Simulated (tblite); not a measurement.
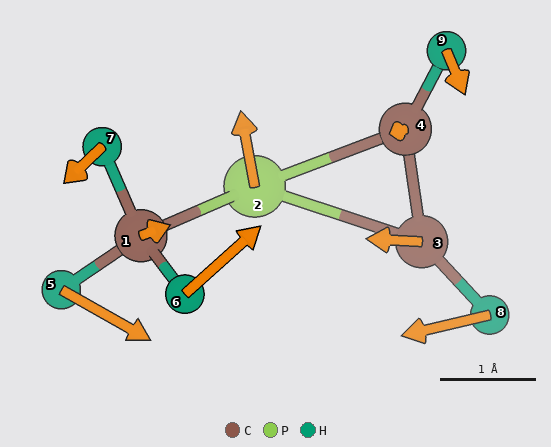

This is a relaxation of C₃H₅P. The starting structure is drawn; orange arrows show the displacements, magnified 3 times. The two geometries are superimposed by the best rigid fit.

Style: ball-and-stick. Shown at a tilt.

Theory: GFN2-xTB geometry optimisation, gas phase (tblite). 

What happened in the run?

The largest moves after the best rigid fit, 0.37 Å, are those of H5 and H6. Largest moves by element: H 0.37 Å, P 0.29 Å, C 0.21 Å. Among the contacts that change: C3–C4 1.346 → 1.308 Å, C1–H5 1.126 → 1.090 Å, C4–H9 1.099 → 1.067 Å, C1–P2 1.854 → 1.874 Å. Bond angles that change, for instance: C1–P2–C3 118.6° → 101.2°, C1–P2–C4 111.3° → 101.1°, C3–C4–H9 148.5° → 144.7°. Among other motions, torsion angles change about C1–P2 by about 20°. Over 56 geometry steps the energy falls by 8.98 kcal/mol.
